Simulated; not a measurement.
**Geometry relaxation, with input and output: C (part 1 of 2)**

- system: C (Fd-3m, 2 atoms in the cell)
- method: DFT, PBEsol, PAW with the program's default frozen-core files, scalar-relativistic, no spin polarisation

The structure was built on a prototype by a generator; it need not be a known phase. It belongs to a series of runs on one base structure; here: bulk cell relaxed. Figures and captions count atoms from 1; the log counts them from 0 in places.

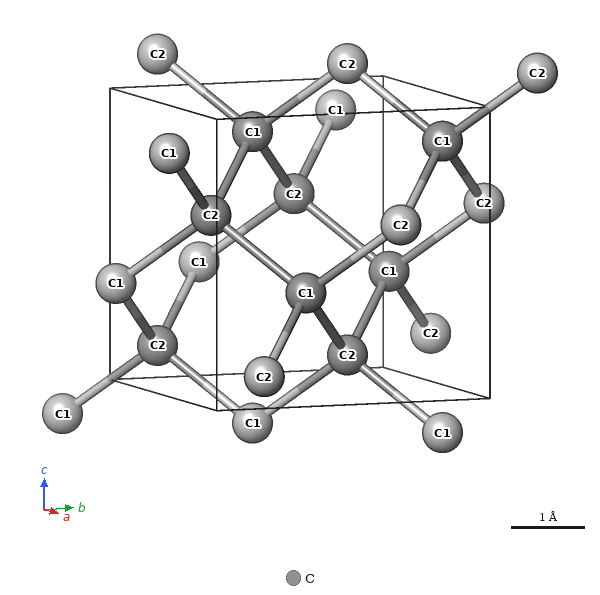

*The structure as given in the input (ball-and-stick view of the cell 4 times as large as that of the calculation, set on its symmetry axes, seen slightly off an axis; neighbours outside the cell are drawn fainter; atoms are numbered from 1 in the order of the input).*

Near neighbours in the crystal (not all of them lie inside the picture): C has 4 C at 1.74 Å.

**Summary**

| quantity | value |
| --- | --- |
| outcome | converged |
| space group (tolerance 0.01 Å) | Fd-3m (227) |
| electrons treated | 8 |
| free energy | −493.3359 eV |
| Fermi energy | 15.498 eV |
| pressure | 0.00 GPa |
| final volume | 11.22 Å³ |
| largest force (length of the vector) at the end | under 0.001 eV/Å |
| final cell | a = 2.513 Å, b = 2.513 Å, c = 2.513 Å, α = 60.00°, β = 60.00°, γ = 60.00° |
| hardware | 1 thread of Arm Neoverse N1, 24 GiB of memory available, shared host |
| wall time | 11 s |
| peak memory | 0.27 GiB |

**Input**
```yaml
crystal:
  lattice:
    - [0.0, 2.0103628793, 2.0103628793]
    - [2.0103628793, 0.0, 2.0103628793]
    - [2.0103628793, 2.0103628793, 0.0]
  atoms:
    - { symbol: C, position: [-0.125, -0.125, -0.125] }
    - { symbol: C, position: [0.125, 0.125, 0.125] }
kpoints:
  mp_grid: { grid: [14, 14, 14] }
scf:
  occupations: { method: fermi_dirac, width: 0.02 }
hamiltonian:
  xc: pbesol
  pseudopotentials: { kind: paw }
output:
  forces: true
  stress: true
relax:
  f_tol: 0.005
  max_steps: 40
  cell: {}
```

Run as:
```bash
dft run input.yaml --threads 1 --pin off --max-ram 3584MiB --backend cpu --events-out ev --progress --plain --runs-dir out
```

**What the program printed**
```
Engine: dft, aarch64-unknown-linux-gnu
Pseudopotentials: kind: paw
Pseudopotential: C, paw, valence charge 4, recommended cutoff 420 eV (normal), C.paw
Functional definition: PBEsol
  exchange = pbesol_x
  correlation = pbesol_c
Crystal: 2 atoms, lattice volume = 16.250 Å³
Basis set: ecut = 420 eV, 331 PW (Γ), exchange–correlation on 40×40×40 points (8 copies of the dense FFT grid, shifted against one another)
Bands: 8, of which v1, the nominal top of the filled ones, is band 4 counted from 1 (3 counted from 0)
Symmetry: 48 space group operations
Space group: Fd-3m (ITA 227), of the structure as read, at distance tolerance 2.5e-5 Å
k-points: 104 of 2744
Non-local potential: C, projectors of the file, l = 0: 2, l = 1: 2, l = 2: 1
PAW form: soft (Blöchl's): semilocal exchange-correlation on the pseudo side does not see the compensation charge
PAW frozen core: C, regenerated for the run's functional, and the local potential with it (the file was generated under x = pbe(κ = 0.804, μ = 0.2195149727645171), c = pbe(β = 0.06672455060314922))
PAW one-centre angular grid: C, 110 points (default); XC on 64 Gauss nodes
Initial density: superposition of atomic densities (neutral atoms: chi_scale 0, normalization atom), corrected by the library's trained network
Initial wavefunctions: pseudopotential atomic-orbital guess
Functional: x = pbesol(κ = 0.804, μ = 0.12345679012345678), c = pbesol(β = 0.046)
SCF iter   1: F=—  HF=-491.598585 eV  |F-HF|=—  |Δ(HF+E_count)|=         —  Δρ=5.15e-3  dr2=3.90e-3  ethr=1.77e-3  ⟨swp⟩=4.3  Hψ=5126  notcnv=0
preconditioner: auto → none  [insulator: Δε(μ)=3.230 eV  Ē_g=14.835 eV  σ=0.020 eV  W_gap=1.00  n_scr=0 (ndim 8)  ℏωp=26.1 eV  f_vac=0.000  D(μ)=0.00/eV (n_scr^D=0)  ε∞_Penn≈4.1]
SCF iter   2: F=—  HF=-491.597239 eV  |F-HF|=—  |Δ(HF+E_count)|=   1.35e-3  Δρ=2.09e-3  dr2=6.41e-4  ethr=4.87e-5  ⟨swp⟩=2.0  Hψ=2078  notcnv=0
SCF iter   3: F=—  HF=-491.597105 eV  |F-HF|=—  |Δ(HF+E_count)|=   1.34e-4  Δρ=1.77e-4  dr2=2.67e-6  ethr=8.01e-6  ⟨swp⟩=3.0  Hψ=1657  notcnv=0
SCF iter   4: F=—  HF=-491.597107 eV  |F-HF|=—  |Δ(HF+E_count)|=   2.25e-6  Δρ=1.71e-5  dr2=2.83e-8  ethr=3.33e-8  ⟨swp⟩=2.0  Hψ=1248  notcnv=0
iter 5 did not close the SCF: its close was put off for the readings that it lacked (scf_convergence_deferred on its scf_iter line)
SCF iter   5: F=-491.597107 eV  HF=-491.597107 eV  |F-HF|=3.41e-10  |Δ(HF+E_count)|=   5.96e-9  Δρ=3.86e-6  dr2=1.36e-9  ethr=3.54e-10  ⟨swp⟩=2.1  Hψ=1230  notcnv=0
SCF iter   6: F=-491.597107 eV  HF=-491.597107 eV  |F-HF|=1.14e-13  |Δ(HF+E_count)|=  2.51e-10  Δρ=6.57e-8  dr2=1.79e-13  ethr=1.70e-11  ⟨swp⟩=1.2  Hψ=2484  notcnv=0
SCF 1 converged in 6 iterations: F = -491.597107 eV  dr2 = 1.79e-13
  greatest PAW one-centre occupation: 0.608 electrons in one spin orbital (limit 2), on the C atom at site 1 (counted from 0), in its partial waves of l = 0
relax step   1: F+E_penalty+E_count = -491.59710711 eV  Δ(F+E_penalty+E_count) = +0.000e0 eV  max|allowed force component| = 4.626e-17 eV/Å  Δτ_max = 0.0000 Å  P = -81.946 GPa  Ω = 16.250 Å³  (6 SCF iters, dr2 threshold 1.00e-7 eV, accepted)
Crystal: 2 atoms, lattice volume = 13.987 Å³
Basis set: ecut = 420 eV, 283 PW (Γ), exchange–correlation on 40×40×40 points (8 copies of the dense FFT grid, shifted against one another)
Initial density: handed on by an earlier stage of this run
Initial wavefunctions: those handed on with the density
iter 1 solved again at ethr=1.02e-3 eV; its pass at ethr=3.10e-3 eV (dr2=8.20e-2 eV) is discarded
SCF iter   1: F=—  HF=-492.697585 eV  |F-HF|=—  |Δ(HF+E_count)|=         —  Δρ=2.53e-2  dr2=8.23e-2  ethr=1.02e-3  ⟨swp⟩=1.0  Hψ=6583  notcnv=0
preconditioner: auto → none  [insulator: Δε(μ)=3.702 eV  Ē_g=16.670 eV  σ=0.020 eV  W_gap=1.00  n_scr=0 (ndim 8)  ℏωp=28.1 eV  f_vac=0.000  D(μ)=0.00/eV (n_scr^D=0)  ε∞_Penn≈3.8]
SCF iter   2: F=—  HF=-492.671189 eV  |F-HF|=—  |Δ(HF+E_count)|=   2.64e-2  Δρ=1.03e-2  dr2=1.41e-2  ethr=1.02e-3  ⟨swp⟩=2.9  Hψ=1534  notcnv=0
SCF iter   3: F=—  HF=-492.666916 eV  |F-HF|=—  |Δ(HF+E_count)|=   4.27e-3  Δρ=6.84e-4  dr2=2.86e-5  ethr=1.76e-4  ⟨swp⟩=3.0  Hψ=1664  notcnv=0
SCF iter   4: F=—  HF=-492.666951 eV  |F-HF|=—  |Δ(HF+E_count)|=   3.44e-5  Δρ=3.33e-5  dr2=5.13e-8  ethr=3.57e-7  ⟨swp⟩=2.6  Hψ=1274  notcnv=0
iter 5 did not close the SCF: its close was put off for the readings that it lacked (scf_convergence_deferred on its scf_iter line)
SCF iter   5: F=-492.666951 eV  HF=-492.666951 eV  |F-HF|=6.33e-10  |Δ(HF+E_count)|=   1.03e-8  Δρ=3.88e-6  dr2=5.69e-10  ethr=6.41e-10  ⟨swp⟩=2.2  Hψ=1236  notcnv=0
SCF iter   6: F=-492.666951 eV  HF=-492.666951 eV  |F-HF|=1.48e-12  |Δ(HF+E_count)|=  7.13e-10  Δρ=1.04e-7  dr2=5.28e-13  ethr=7.11e-12  ⟨swp⟩=1.0  Hψ=2417  notcnv=0
SCF 2 converged in 6 iterations: F = -492.666951 eV  dr2 = 5.28e-13
  greatest PAW one-centre occupation: 0.616 electrons in one spin orbital (limit 2), on the C atom at site 1 (counted from 0), in its partial waves of l = 0
relax step   2: F+E_penalty+E_count = -492.66695056 eV  Δ(F+E_penalty+E_count) = -1.070e0 eV  max|allowed force component| = 2.405e-16 eV/Å  Δτ_max = 0.0000 Å  P = -65.021 GPa  Ω = 13.987 Å³  energy of the carried Pulay correction = +9.292e-3 eV  (6 SCF iters, dr2 threshold 2.00e-7 eV, accepted)
Crystal: 2 atoms, lattice volume = 11.945 Å³
Basis set: ecut = 420 eV, 259 PW (Γ), exchange–correlation on 40×40×40 points (8 copies of the dense FFT grid, shifted against one another)
iter 1 solved again at ethr=1.49e-3 eV; its pass at ethr=3.10e-3 eV (dr2=1.19e-1 eV) is discarded
SCF iter   1: F=—  HF=-493.329406 eV  |F-HF|=—  |Δ(HF+E_count)|=         —  Δρ=3.40e-2  dr2=1.19e-1  ethr=1.49e-3  ⟨swp⟩=1.0  Hψ=6872  notcnv=0
preconditioner: auto → none  [insulator: Δε(μ)=4.089 eV  Ē_g=18.829 eV  σ=0.020 eV  W_gap=1.00  n_scr=0 (ndim 8)  ℏωp=30.4 eV  f_vac=0.000  D(μ)=0.00/eV (n_scr^D=0)  ε∞_Penn≈3.6]
SCF iter   2: F=—  HF=-493.289317 eV  |F-HF|=—  |Δ(HF+E_count)|=   4.01e-2  Δρ=1.35e-2  dr2=1.97e-2  ethr=1.49e-3  ⟨swp⟩=3.0  Hψ=1556  notcnv=0
SCF iter   3: F=—  HF=-493.282970 eV  |F-HF|=—  |Δ(HF+E_count)|=   6.35e-3  Δρ=8.80e-4  dr2=3.59e-5  ethr=2.46e-4  ⟨swp⟩=2.9  Hψ=1663  notcnv=0
SCF iter   4: F=—  HF=-493.283015 eV  |F-HF|=—  |Δ(HF+E_count)|=   4.53e-5  Δρ=4.26e-5  dr2=7.32e-8  ethr=4.49e-7  ⟨swp⟩=2.7  Hψ=1266  notcnv=0
iter 5 did not close the SCF: its close was put off for the readings that it lacked (scf_convergence_deferred on its scf_iter line)
SCF iter   5: F=-493.283015 eV  HF=-493.283015 eV  |F-HF|=6.20e-10  |Δ(HF+E_count)|=   2.44e-8  Δρ=5.00e-6  dr2=7.23e-10  ethr=9.15e-10  ⟨swp⟩=2.1  Hψ=1250  notcnv=0
SCF iter   6: F=-493.283015 eV  HF=-493.283015 eV  |F-HF|=6.25e-13  |Δ(HF+E_count)|=  6.83e-10  Δρ=9.92e-8  dr2=2.68e-13  ethr=9.04e-12  ⟨swp⟩=1.0  Hψ=2432  notcnv=0
SCF 3 converged in 6 iterations: F = -493.283015 eV  dr2 = 2.68e-13
  greatest PAW one-centre occupation: 0.634 electrons in one spin orbital (limit 2), on the C atom at site 1 (counted from 0), in its partial waves of l = 0
relax step   3: F+E_penalty+E_count = -493.28301500 eV  Δ(F+E_penalty+E_count) = -6.161e-1 eV  max|allowed force component| = 2.452e-16 eV/Å  Δτ_max = 0.0000 Å  P = -24.288 GPa  Ω = 11.945 Å³  energy of the carried Pulay correction = +1.897e-2 eV  (6 SCF iters, dr2 threshold 2.00e-7 eV, accepted)
Crystal: 2 atoms, lattice volume = 10.991 Å³
Basis set: ecut = 420 eV, 181 PW (Γ), exchange–correlation on 40×40×40 points (8 copies of the dense FFT grid, shifted against one another)
iter 1 solved again at ethr=5.19e-4 eV; its pass at ethr=3.10e-3 eV (dr2=4.15e-2 eV) is discarded
SCF iter   1: F=—  HF=-493.352040 eV  |F-HF|=—  |Δ(HF+E_count)|=         —  Δρ=2.13e-2  dr2=4.21e-2  ethr=5.19e-4  ⟨swp⟩=1.0  Hψ=6850  notcnv=0
preconditioner: auto → none  [insulator: Δε(μ)=4.202 eV  Ē_g=20.046 eV  σ=0.020 eV  W_gap=1.00  n_scr=0 (ndim 8)  ℏωp=31.7 eV  f_vac=0.000  D(μ)=0.00/eV (n_scr^D=0)  ε∞_Penn≈3.5]
SCF iter   2: F=—  HF=-493.338032 eV  |F-HF|=—  |Δ(HF+E_count)|=   1.40e-2  Δρ=8.44e-3  dr2=6.88e-3  ethr=5.19e-4  ⟨swp⟩=2.9  Hψ=1545  notcnv=0
SCF iter   3: F=—  HF=-493.335811 eV  |F-HF|=—  |Δ(HF+E_count)|=   2.22e-3  Δρ=5.56e-4  dr2=1.26e-5  ethr=8.60e-5  ⟨swp⟩=3.0  Hψ=1664  notcnv=0
SCF iter   4: F=—  HF=-493.335826 eV  |F-HF|=—  |Δ(HF+E_count)|=   1.54e-5  Δρ=2.40e-5  dr2=1.77e-8  ethr=1.57e-7  ⟨swp⟩=2.5  Hψ=1270  notcnv=0
iter 5 did not close the SCF: its close was put off for the readings that it lacked (scf_convergence_deferred on its scf_iter line)
SCF iter   5: F=-493.335826 eV  HF=-493.335826 eV  |F-HF|=1.74e-10  |Δ(HF+E_count)|=   5.99e-9  Δρ=2.80e-6  dr2=2.00e-10  ethr=2.21e-10  ⟨swp⟩=2.2  Hψ=1221  notcnv=0
SCF iter   6: F=-493.335826 eV  HF=-493.335826 eV  |F-HF|=5.12e-13  |Δ(HF+E_count)|=  1.86e-10  Δρ=9.73e-8  dr2=2.35e-13  ethr=2.50e-12  ⟨swp⟩=1.0  Hψ=2388  notcnv=0
SCF 4 converged in 6 iterations: F = -493.335826 eV  dr2 = 2.35e-13
  greatest PAW one-centre occupation: 0.647 electrons in one spin orbital (limit 2), on the C atom at site 1 (counted from 0), in its partial waves of l = 0
relax step   4: F+E_penalty+E_count = -493.33582589 eV  Δ(F+E_penalty+E_count) = -5.281e-2 eV  max|allowed force component| = 1.295e-16 eV/Å  Δτ_max = 0.0000 Å  P = +10.523 GPa  Ω = 10.991 Å³  energy of the carried Pulay correction = +2.398e-2 eV  (6 SCF iters, dr2 threshold 2.00e-7 eV, accepted)
Crystal: 2 atoms, lattice volume = 11.240 Å³
Basis set: ecut = 420 eV, 229 PW (Γ), exchange–correlation on 40×40×40 points (8 copies of the dense FFT grid, shifted against one another)
iter 1 solved again at ethr=4.37e-5 eV; its pass at ethr=3.10e-3 eV (dr2=3.49e-3 eV) is discarded
SCF iter   1: F=—  HF=-493.343823 eV  |F-HF|=—  |Δ(HF+E_count)|=         —  Δρ=5.96e-3  dr2=3.42e-3  ethr=4.37e-5  ⟨swp⟩=1.0  Hψ=6417  notcnv=0
preconditioner: auto → none  [insulator: Δε(μ)=4.004 eV  Ē_g=19.713 eV  σ=0.020 eV  W_gap=1.00  n_scr=0 (ndim 8)  ℏωp=31.3 eV  f_vac=0.000  D(μ)=0.00/eV (n_scr^D=0)  ε∞_Penn≈3.5]
SCF iter   2: F=—  HF=-493.342754 eV  |F-HF|=—  |Δ(HF+E_count)|=   1.07e-3  Δρ=2.37e-3  dr2=5.64e-4  ethr=4.27e-5  ⟨swp⟩=2.5  Hψ=1362  notcnv=0
SCF iter   3: F=—  HF=-493.342574 eV  |F-HF|=—  |Δ(HF+E_count)|=   1.80e-4  Δρ=1.66e-4  dr2=1.41e-6  ethr=7.06e-6  ⟨swp⟩=3.0  Hψ=1652  notcnv=0
SCF iter   4: F=—  HF=-493.342577 eV  |F-HF|=—  |Δ(HF+E_count)|=   3.76e-6  Δρ=1.57e-5  dr2=2.30e-8  ethr=1.77e-8  ⟨swp⟩=2.0  Hψ=1250  notcnv=0
iter 5 did not close the SCF: its close was put off for the readings that it lacked (scf_convergence_deferred on its scf_iter line)
SCF iter   5: F=-493.342577 eV  HF=-493.342577 eV  |F-HF|=1.08e-12  |Δ(HF+E_count)|=   7.27e-9  Δρ=9.85e-7  dr2=4.71e-11  ethr=2.87e-10  ⟨swp⟩=2.0  Hψ=1249  notcnv=0
SCF iter   6: F=-493.342577 eV  HF=-493.342577 eV  |F-HF|=0.00e0  |Δ(HF+E_count)|=  1.15e-11  Δρ=4.67e-8  dr2=1.23e-13  ethr=1.00e-12  ⟨swp⟩=1.0  Hψ=2371  notcnv=0
SCF 5 converged in 6 iterations: F = -493.342577 eV  dr2 = 1.23e-13
  greatest PAW one-centre occupation: 0.643 electrons in one spin orbital (limit 2), on the C atom at site 1 (counted from 0), in its partial waves of l = 0
relax step   5: F+E_penalty+E_count = -493.34257746 eV  Δ(F+E_penalty+E_count) = -6.752e-3 eV  max|allowed force component| = 6.534e-17 eV/Å  Δτ_max = 0.0000 Å  P = +0.091 GPa  Ω = 11.240 Å³  energy of the carried Pulay correction = +2.264e-2 eV  (6 SCF iters, dr2 threshold 2.00e-7 eV, accepted)
Crystal: 2 atoms, lattice volume = 11.242 Å³
iter 1 solved again at ethr=3.41e-9 eV; its pass at ethr=3.10e-3 eV (dr2=2.73e-7 eV) is discarded
SCF iter   1: F=—  HF=-493.342566 eV  |F-HF|=—  |Δ(HF+E_count)|=         —  Δρ=5.28e-5  dr2=2.68e-7  ethr=3.41e-9  ⟨swp⟩=1.0  Hψ=5997  notcnv=0
preconditioner: auto → none  [insulator: Δε(μ)=4.034 eV  Ē_g=19.710 eV  σ=0.020 eV  W_gap=1.00  n_scr=0 (ndim 8)  ℏωp=31.3 eV  f_vac=0.000  D(μ)=0.00/eV (n_scr^D=0)  ε∞_Penn≈3.5]
SCF iter   2: F=—  HF=-493.342566 eV  |F-HF|=—  |Δ(HF+E_count)|=   2.09e-7  Δρ=2.10e-5  dr2=4.42e-8  ethr=3.34e-9  ⟨swp⟩=1.6  Hψ=984  notcnv=0
iter 3 did not close the SCF: its close was put off for the readings that it lacked (scf_convergence_deferred on its scf_iter line)
SCF iter   3: F=-493.342566 eV  HF=-493.342566 eV  |F-HF|=1.03e-10  |Δ(HF+E_count)|=   1.41e-8  Δρ=1.45e-6  dr2=1.02e-10  ethr=5.52e-10  ⟨swp⟩=2.2  Hψ=1253  notcnv=0
iter 4 did not close the SCF: its close was put off for the readings that it lacked (scf_convergence_deferred on its scf_iter line)
SCF iter   4: F=-493.342566 eV  HF=-493.342566 eV  |F-HF|=2.27e-13  |Δ(HF+E_count)|=  1.13e-10  Δρ=1.03e-7  dr2=9.21e-13  ethr=1.27e-12  ⟨swp⟩=2.1  Hψ=1259  notcnv=0
iter 5 did not close the SCF: its close was put off for the readings that it lacked (scf_convergence_deferred on its scf_iter line)
SCF iter   5: F=-493.342566 eV  HF=-493.342566 eV  |F-HF|=5.68e-14  |Δ(HF+E_count)|=  1.14e-13  Δρ=7.07e-9  dr2=1.56e-15  ethr=1.00e-12  ⟨swp⟩=1.0  Hψ=832  notcnv=0
iter 6 did not close the SCF: its close was put off for the readings that it lacked (scf_convergence_deferred on its scf_iter line)
SCF iter   6: F=-493.342566 eV  HF=-493.342566 eV  |F-HF|=1.14e-13  |Δ(HF+E_count)|=  1.14e-13  Δρ=1.05e-9  dr2=9.82e-17  ethr=1.00e-12  ⟨swp⟩=1.0  Hψ=832  notcnv=0
SCF iter   7: F=-493.342566 eV  HF=-493.342566 eV  |F-HF|=5.68e-14  |Δ(HF+E_count)|=  5.68e-14  Δρ=1.95e-10  dr2=8.72e-19  ethr=1.00e-12  ⟨swp⟩=1.0  Hψ=2080  notcnv=0
SCF 6 converged in 7 iterations: F = -493.342566 eV  dr2 = 8.72e-19
relax step   6: F+E_penalty+E_count = -493.34256602 eV  Δ(F+E_penalty+E_count) = +1.144e-5 eV  max|allowed force component| = 5.782e-17 eV/Å  Δτ_max = 0.0000 Å  P = +0.000 GPa  Ω = 11.242 Å³  energy of the carried Pulay correction = +2.263e-2 eV  (7 SCF iters, accepted)
Basis set: ecut = 420 eV, 229 PW (Γ), exchange–correlation on 36×36×36 points (8 copies of the dense FFT grid, shifted against one another)
Initial wavefunctions: pseudopotential atomic-orbital guess (no wavefunctions were taken with the density)
iter 1 solved again at ethr=2.30e-7 eV; its pass at ethr=3.10e-3 eV (dr2=1.84e-5 eV) is discarded
```
